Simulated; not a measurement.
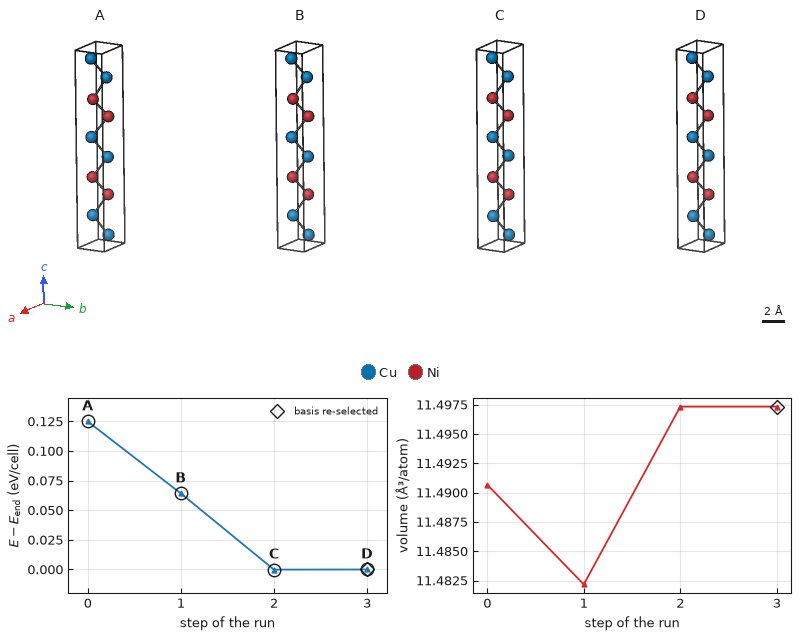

Frames of a relaxation of a crystal of Cu3Ni2 (a generated structure, set up in P1) (coarse preliminary run), marked on the history of the run. The picture is a ball-and-stick view of the cell of the calculation, seen from a free direction.

These are results of an electronic-structure code, DFT PBE, scalar-relativistic, plane waves, PAW, not measurements. (plane-wave cutoff 420 eV; k-point mesh 12 × 12 × 1; occupations gaussian; smearing width 0.2 eV; no spin polarisation; cell and atoms relaxed; force threshold 0.025 eV/Å; at most 60 steps)

**What happens along the run?**

The energy falls by 0.125 eV per cell of the calculation in 2 accepted moves (3 points after the start). The largest force component goes from 0.53 to 0.0098 eV/Å. Pressure: 0.68 GPa at the start and −0.17 GPa at the end. At 1 point the geometry stayed and the basis and grid were re-selected for the new cell (energy shift of 0.1 meV per cell of the calculation at most each time). The atom that moves furthest relative to the cell is a Ni atom (0.14 Å in a general direction near [1 −3 0]). By element the largest moves are Ni 0.14 Å, Cu 0.12 Å. The drawn cell changes as follows: a 2.547 → 2.524 Å (−0.9 %), b 2.542 → 2.525 Å (−0.7 %), c 20.795 → 20.828 Å (+0.2 %), α 90.2° → 90.0°, β 89.1° → 90.0°, γ 121.4° → 120.0°; the volume changes by +0.1 %. Among the contacts that change: Cu–Ni 2.409 → 2.530 Å, Cu–Cu 2.691 → 2.571 Å, Cu–Cu 2.678 → 2.578 Å, Cu–Ni 2.635 → 2.537 Å. The space group, which depends on the tolerance, stays P1 (No. 1). Cost: 3.5 min on 4 threads of Intel(R) Xeon(R) Processor @ 2.50GHz (Skylake/Cascade Lake), with other jobs on the host, peak memory 1.1 GiB. Energy changes below include the shifts from bases selected anew. From step 0 to 1: a Ni atom moves most (0.04 Å), energy −60.8 meV per cell of the calculation. From step 1 to 2: Cu and Ni atoms move most (0.10 Å), volume +0.1 %, energy −64.3 meV per cell of the calculation. From step 2 to 3: energy +0.1 meV per cell of the calculation.

```tsv
step	E − E(0), meV/atom	largest force component, eV/Å	pressure, GPa	volume, Å³/atom	note
0	0.00	0.5334	0.68	11.491	
1	-6.08	0.3168	0.43	11.482	
2	-12.51	0.0098	-0.17	11.497	
3	-12.50	0.0098	-0.17	11.497	same geometry, new basis
```

Limits of the set-up: an element that often carries a moment was run without spin polarisation.
